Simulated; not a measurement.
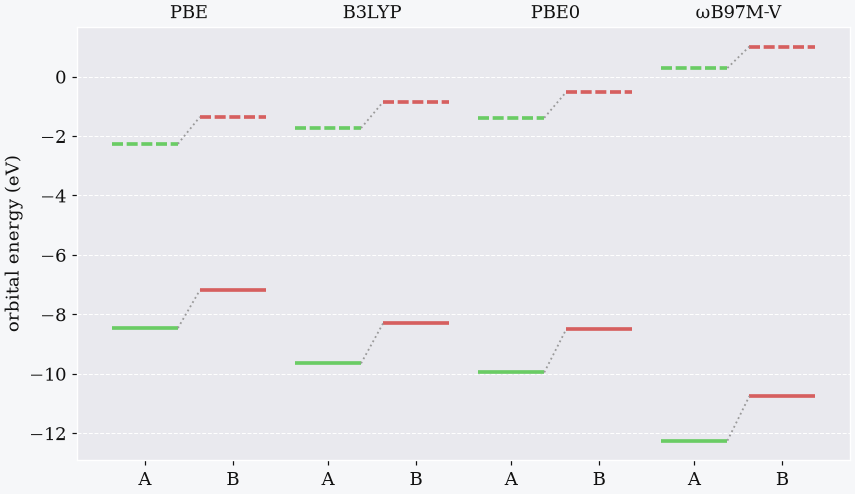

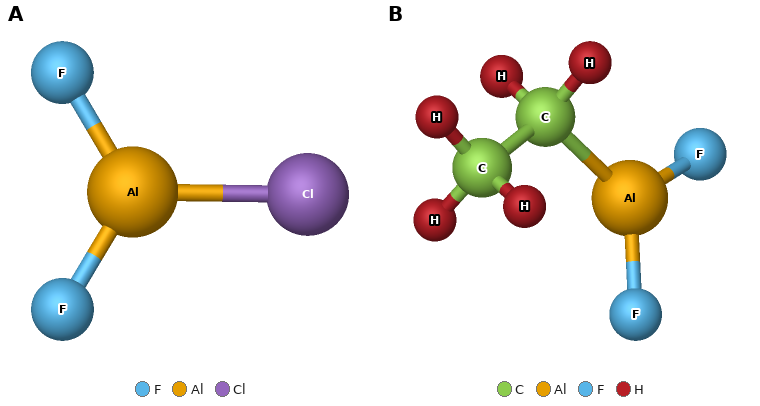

One change: A, AlClF₂ (SMILES [F][Al]([F])[Cl]), becomes B, C₂H₅AlF₂ (SMILES C[CH2][Al]([F])[F]). Cl on Al is replaced by C₂H₅. HOMO (solid) and LUMO (dashed) computed in def2-TZVPP at PBE0-D4/def2-TZVP geometries, both minima by their frequencies, gas phase. Empty levels above zero depend strongly on the basis.

**What does the change do to HOMO and LUMO?**

PBE: the HOMO rises by 1.28 eV, the LUMO rises by 0.91 eV, and the separation goes from 6.20 to 5.83 eV. B3LYP: the HOMO rises by 1.35 eV, the LUMO rises by 0.88 eV, and the separation goes from 7.92 to 7.45 eV. PBE0: the HOMO rises by 1.45 eV, the LUMO rises by 0.87 eV, and the separation goes from 8.57 to 7.99 eV. ωB97M-V: the HOMO rises by 1.50 eV, the LUMO rises by 0.72 eV, and the separation goes from 12.54 to 11.77 eV.

**Do the functionals agree on the effect?**

They agree on the direction for both levels; the HOMO shift lies between 1.28 and 1.50 eV and the LUMO shift between 0.72 and 0.91 eV, while the separations themselves differ by up to 6.3 eV between functionals.

Caveats: one conformer of each flexible molecule.
